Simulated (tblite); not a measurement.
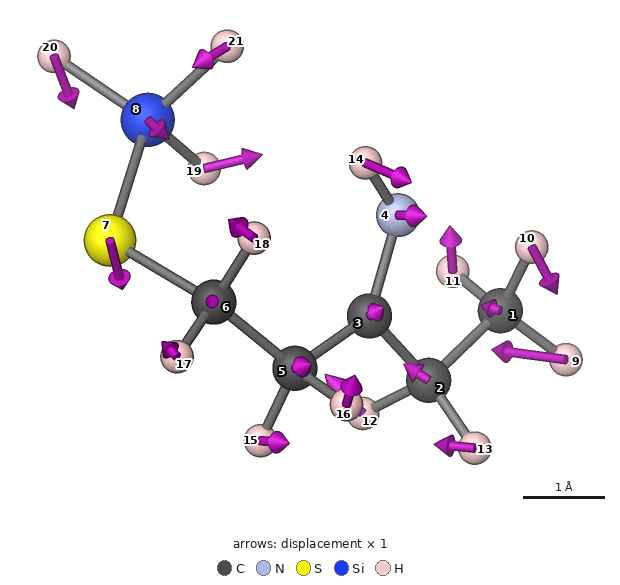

A relaxation of C₅H₁₃NSSi. The starting structure is drawn; purple arrows show the displacements, at their true length. The two geometries are superimposed by the best rigid fit.

The picture is a ball-and-stick view, seen from a free direction.

Method: GFN2-xTB geometry optimisation, gas phase in tblite 0.8.0. 

Describe the change and its energy.

The atom that moves furthest after the best rigid fit is H9 (1.13 Å). By element the largest moves are H 1.13 Å, S 0.94 Å, N 0.52 Å, Si 0.40 Å, C 0.39 Å. Some distances before and after: C6–S7 1.766 → 1.832 Å, C3–C5 1.453 → 1.516 Å, C3–N4 1.303 → 1.259 Å, C6–H17 1.132 → 1.090 Å. Bond angles that change, for instance: C6–S7–Si8 119.9° → 103.2°, S7–Si8–H20 113.7° → 102.5°, C3–C5–C6 119.0° → 111.5°. Among other motions, groups turn about C3–C5 by about 35°, C6–S7 by about 30°, C1–C2 by about 30°. The energy falls by 83.6 kJ/mol in 158 geometry steps.

Cost: the GFN2-xTB geometry optimisation behind this (21 atoms in its input) took 1.5 s of wall time on one thread of Intel Xeon Platinum 8488C, with a peak memory of 0.18 GiB. The host was shared, so the time is rough.
